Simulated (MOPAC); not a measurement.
**H₂Se (charge +1): geometry relaxation**

H₂Se, charge +1, multiplicity 2, computed with PM3, unrestricted (MOPAC 23.2.5).

The geometry was optimised with PM3.

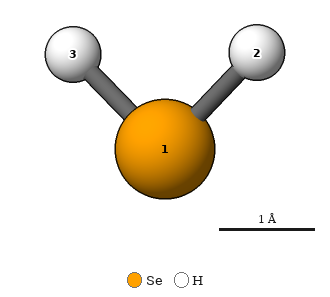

*The structure as given in the input (ball-and-stick view, seen at a tilt; atoms are numbered from 1 in the order of the input).*

Bond lengths as drawn: H–Se 1.47 Å.

**Input file (h2se.mop)**
```
PM3 CHARGE=1 UHF CYCLES=300 DISP GNORM=0.05 DOUBLET AUX(PRECISION=9) THREADS=1
optimise of H2Se

Se     0.562232 1    -0.278705 1     0.274023 1
H      0.080996 1     1.103978 1     0.143717 1
H     -0.594892 1    -0.845208 1    -0.433377 1
```

Command:
```bash
mopac h2se.mop
```

**Output**
```
MOPAC v23.2.5
PM3 CALCULATION RESULTS

 *  PM3        - The PM3 Hamiltonian to be used
 *  DOUBLET    - SPIN STATE DEFINED AS A DOUBLET
 *  UHF        - UNRESTRICTED HARTREE-FOCK CALCULATION
 *
 *
 *
 *                 CHARGE ON SYSTEM = +1
 *
 *
 *
 *  THREADS=1  - MULTI-THREADING NOT USED
 *  CYCLES=    - DO A MAXIMUM OF 300 STEPS
 *  GNORM      - EXIT WHEN GRADIENT NORM DROPS BELOW 0.050
 *  AUX        - OUTPUT AUXILIARY INFORMATION
 *  DISP       - PRINT DISPERSION AND HYDROGEN BOND ENERGIES
PM3 CHARGE=1 UHF CYCLES=300 DISP GNORM=0.05 DOUBLET AUX(PRECISION=9) THREADS=1
 optimise of H2Se

   ATOM   CHEMICAL          X               Y               Z
  NUMBER   SYMBOL      (ANGSTROMS)     (ANGSTROMS)     (ANGSTROMS)

     1      Se          0.56223200  *  -0.27870500  *   0.27402300  *
     2       H          0.08099600  *   1.10397800  *   0.14371700  *
     3       H         -0.59489200  *  -0.84520800  *  -0.43337700  *

          CARTESIAN COORDINATES

    NO.       ATOM           X           Y           Z

     1        Se          0.5622     -0.2787      0.2740
     2         H          0.0810      1.1040      0.1437
     3         H         -0.5949     -0.8452     -0.4334

           Empirical Formula: H2 Se  =     3 atoms

      MOLECULAR POINT GROUP   :   C2v

 DOUBLET STATE CALCULATION

          UHF CALCULATION, NO. OF ALPHA ELECTRONS =    4
                           NO. OF BETA  ELECTRONS =    3

          Geometry optimization using EF

          DIAGONAL MATRIX USED AS START HESSIAN
```

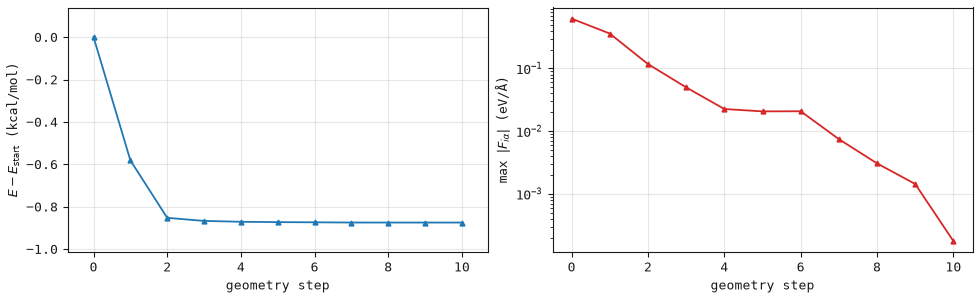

*Progress of the relaxation, step by step (steps are counted from 0).*

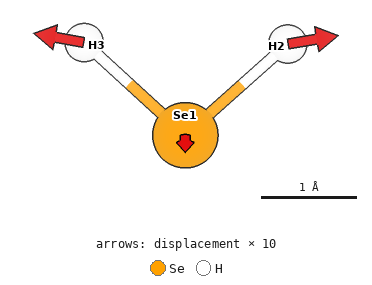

*The starting structure with the displacements as red arrows, magnified 10 times (ball-and-stick view, seen at a tilt). The two geometries are laid on each other by the best rigid fit.*

Over 10 geometry steps the energy falls by 0.87 kcal/mol. The largest force component goes from 0.62 to 0.00018 eV/Å. The largest moves after the best rigid fit, 0.055 Å, are those of H2 and H3. By element the largest moves are H 0.055 Å, Se 0.020 Å. Distances before and after: Se1–H2 1.470 → 1.530 Å. (Atoms are counted from 1 in the order of the input.)

```
 CYCLE:     1 TIME:   0.008 TIME LEFT:  2.00D  GRAD.:    26.332 HEAT:  242.6643
 CYCLE:     2 TIME:   0.000 TIME LEFT:  2.00D  GRAD.:    15.051 HEAT:  242.0828
 CYCLE:     3 TIME:   0.000 TIME LEFT:  2.00D  GRAD.:     3.906 HEAT:  241.8120
 CYCLE:     4 TIME:   0.000 TIME LEFT:  2.00D  GRAD.:     1.707 HEAT:  241.7976
 CYCLE:     5 TIME:   0.000 TIME LEFT:  2.00D  GRAD.:     0.795 HEAT:  241.7934
 CYCLE:     6 TIME:   0.000 TIME LEFT:  2.00D  GRAD.:     0.804 HEAT:  241.7918
 CYCLE:     7 TIME:   0.000 TIME LEFT:  2.00D  GRAD.:     0.787 HEAT:  241.7909
 CYCLE:     8 TIME:   0.000 TIME LEFT:  2.00D  GRAD.:     0.318 HEAT:  241.7899
 CYCLE:     9 TIME:   0.000 TIME LEFT:  2.00D  GRAD.:     0.128 HEAT:  241.7898
 CYCLE:    10 TIME:   0.008 TIME LEFT:  2.00D  GRAD.:     0.060 HEAT:  241.7898
 CYCLE:    11 TIME:   0.000 TIME LEFT:  2.00D  GRAD.:     0.006 HEAT:  241.7898

     GRADIENT =  0.00580 IS LESS THAN CUTOFF =  0.05000

 -------------------------------------------------------------------------------
 PM3 CHARGE=1 UHF CYCLES=300 DISP GNORM=0.05 DOUBLET AUX(PRECISION=9) THREADS=1
 optimise of H2Se

     GEOMETRY OPTIMISED USING EIGENVECTOR FOLLOWING (EF).
     SCF FIELD WAS ACHIEVED

                              PM3 CALCULATION

          FINAL HEAT OF FORMATION =        241.78978 KCAL/MOL =    1011.64845 KJ/MOL

          TOTAL ENERGY            =      -4965.16287 KCAL/MOL = ELECTRONIC ENERGY + CORE-CORE REPULSION
          ENERGY OF ATOMS         =       5206.95265 KCAL/MOL
                              SUM =        241.78978 KCAL/MOL
          DISPERSION ENERGY       =          0.00000 KCAL/MOL
                              SUM =        241.78978 KCAL/MOL = FINAL HEAT OF FORMATION

          TOTAL ENERGY            =       -215.30984 EV
          ELECTRONIC ENERGY       =       -305.87307 EV
          CORE-CORE REPULSION     =         90.56323 EV
          COSMO AREA              =         65.72 SQUARE ANGSTROMS
          COSMO VOLUME            =         49.15 CUBIC ANGSTROMS

          GRADIENT NORM           =          0.00580          =       0.00335 PER ATOM
          IONIZATION POTENTIAL    =         17.444256 EV
          ALPHA SOMO LUMO (EV)    =        -19.309 -7.491
          BETA  SOMO LUMO (EV)    =        -17.444 -9.229
          NO. OF ALPHA ELECTRONS  =          4
          NO. OF BETA  ELECTRONS  =          3
          MOLECULAR WEIGHT        =         80.9758         POINT GROUP:  C2v

          MOLECULAR DIMENSIONS (Angstroms)

            Atom       Atom       Distance
            H     3    H     2     2.25094
           Se     1    H     3     1.03620
           Se     1    H     3     0.00000

          SCF CALCULATIONS        =         12

          WALL-CLOCK TIME         =      0.016 SECONDS
          COMPUTATION TIME        =      0.018 SECONDS

   ATOM   CHEMICAL          X               Y               Z
  NUMBER   SYMBOL      (ANGSTROMS)     (ANGSTROMS)     (ANGSTROMS)

     1      Se          0.56668972  *  -0.28092094  *   0.27630275  *
     2       H          0.07840290  *   1.16324577  *   0.14826274  *
     3       H         -0.63175437  *  -0.88486238  *  -0.45810088  *

                             CARTESIAN COORDINATES

   1   Se        0.566689715    -0.280920939     0.276302746
   2    H        0.078402904     1.163245774     0.148262737
   3    H       -0.631754370    -0.884862385    -0.458100882

           Empirical Formula: H2 Se  =     3 atoms

      MOLECULAR POINT GROUP   :   C2v

          ALPHA EIGENVALUES
 -28.85281 -21.30738 -19.36360 -19.30926  -7.49108  -6.37241

           BETA EIGENVALUES
 -25.55746 -21.04022 -17.44426  -9.22885  -7.11352  -6.44901

              NET ATOMIC CHARGES AND DIPOLE CONTRIBUTIONS

  ATOM NO.   TYPE          CHARGE      No. of ELECS.   s-Pop       p-Pop
    1         Se           0.808334        5.1917     1.89035     3.30132
    2          H           0.095841        0.9042     0.90416
    3          H           0.095825        0.9042     0.90417
 DIPOLE           X         Y         Z       TOTAL
 POINT-CHG.    -0.676     0.337    -0.345     0.830
 HYBRID        -1.079     0.537    -0.552     1.326
 SUM           -1.754     0.874    -0.897     2.156

          ATOMIC ORBITAL ELECTRON POPULATIONS

     Atom    s        px        py        pz
    1 Se   1.89035   1.12877   1.13303   1.03952
    2  H   0.90416
    3  H   0.90417

                    (SZ)    =    0.500000
                    (S**2)  =    0.838389

          ATOMIC ORBITAL SPIN POPULATIONS

    Atom   Total    s     px     py     pz
         Atomic
    1 Se  1.4127  0.043  0.362  0.211  0.797
    2  H -0.2063 -0.206
    3  H -0.2063 -0.206

 *                    *
 * JOB ENDED NORMALLY *
 *                    *

 TOTAL JOB TIME:             0.02 SECONDS

 == MOPAC DONE ==
```

**Trajectory as extended XYZ (Å, eV, eV/Å), 11 frames, from step=0 to step=10**
```
3
Properties=species:S:1:pos:R:3:forces:R:3 step=0 energy=10.52292
Se    0.5622   -0.2787    0.2740    0.6242  -0.3109   0.3190
H     0.0810    1.1040    0.1437   -0.1673   0.5733  -0.0358
H    -0.5949   -0.8452   -0.4334   -0.4569  -0.2624  -0.2832
3
Properties=species:S:1:pos:R:3:forces:R:3 step=1 energy=10.49770
Se    0.5646   -0.2805    0.2752    0.3606  -0.1202   0.1902
H     0.0750    1.1316    0.1431   -0.0714   0.3016  -0.0095
H    -0.6099   -0.8569   -0.4430   -0.2891  -0.1814  -0.1807
3
Properties=species:S:1:pos:R:3:forces:R:3 step=2 energy=10.48596
Se    0.5678   -0.2823    0.2768   -0.0522   0.1176  -0.0176
H     0.0692    1.1664    0.1434    0.0555  -0.0843   0.0227
H    -0.6325   -0.8755   -0.4576   -0.0033  -0.0333  -0.0051
3
Properties=species:S:1:pos:R:3:forces:R:3 step=3 energy=10.48534
Se    0.5675   -0.2817    0.2767   -0.0065   0.0500   0.0012
H     0.0714    1.1613    0.1441    0.0261  -0.0140   0.0133
H    -0.6317   -0.8756   -0.4571   -0.0195  -0.0360  -0.0145
3
Properties=species:S:1:pos:R:3:forces:R:3 step=4 energy=10.48516
Se    0.5674   -0.2813    0.2767   -0.0109   0.0122  -0.0051
H     0.0732    1.1600    0.1450    0.0135   0.0104   0.0087
H    -0.6329   -0.8779   -0.4581   -0.0026  -0.0225  -0.0037
3
Properties=species:S:1:pos:R:3:forces:R:3 step=5 energy=10.48509
Se    0.5673   -0.2811    0.2766   -0.0207  -0.0058  -0.0124
H     0.0749    1.1603    0.1460    0.0075   0.0147   0.0058
H    -0.6339   -0.8805   -0.4588    0.0132  -0.0089   0.0066
3
Properties=species:S:1:pos:R:3:forces:R:3 step=6 energy=10.48505
Se    0.5672   -0.2810    0.2766   -0.0208  -0.0086  -0.0127
H     0.0760    1.1612    0.1467    0.0047   0.0110   0.0039
H    -0.6338   -0.8822   -0.4590    0.0160  -0.0025   0.0088
3
Properties=species:S:1:pos:R:3:forces:R:3 step=7 energy=10.48500
Se    0.5667   -0.2809    0.2763   -0.0064  -0.0036  -0.0041
H     0.0789    1.1637    0.1486   -0.0011  -0.0023  -0.0008
H    -0.6322   -0.8859   -0.4585    0.0075   0.0059   0.0049
3
Properties=species:S:1:pos:R:3:forces:R:3 step=8 energy=10.48500
Se    0.5667   -0.2809    0.2763   -0.0030  -0.0012  -0.0020
H     0.0784    1.1633    0.1483    0.0000  -0.0004   0.0000
H    -0.6320   -0.8850   -0.4583    0.0031   0.0016   0.0020
3
Properties=species:S:1:pos:R:3:forces:R:3 step=9 energy=10.48500
Se    0.5667   -0.2809    0.2763    0.0014   0.0007   0.0007
H     0.0784    1.1632    0.1482    0.0000   0.0002   0.0001
H    -0.6317   -0.8847   -0.4580   -0.0014  -0.0009  -0.0008
3
Properties=species:S:1:pos:R:3:forces:R:3 step=10 energy=10.48500
Se    0.5667   -0.2809    0.2763    0.0000   0.0000  -0.0002
H     0.0784    1.1632    0.1483    0.0000   0.0000   0.0001
H    -0.6318   -0.8849   -0.4581    0.0001   0.0000   0.0001
```

**Key numbers**

```csv
quantity,value
outcome,converged
total energy,−7.912491 hartree
dispersion energy,0.000000 hartree
heat of formation,241.79 kcal/mol
basis functions,6
largest force,0.000 eV/Å
⟨S²⟩,0.838
hardware,"1 thread of Arm Neoverse N1, 98 GiB of memory available, shared host"
peak memory,0.08 GiB
```

**Notes**

⟨S²⟩ is 0.84 against 0.75 for a pure state: the solution is spin-contaminated. MOPAC's energies along a path are heats of formation.
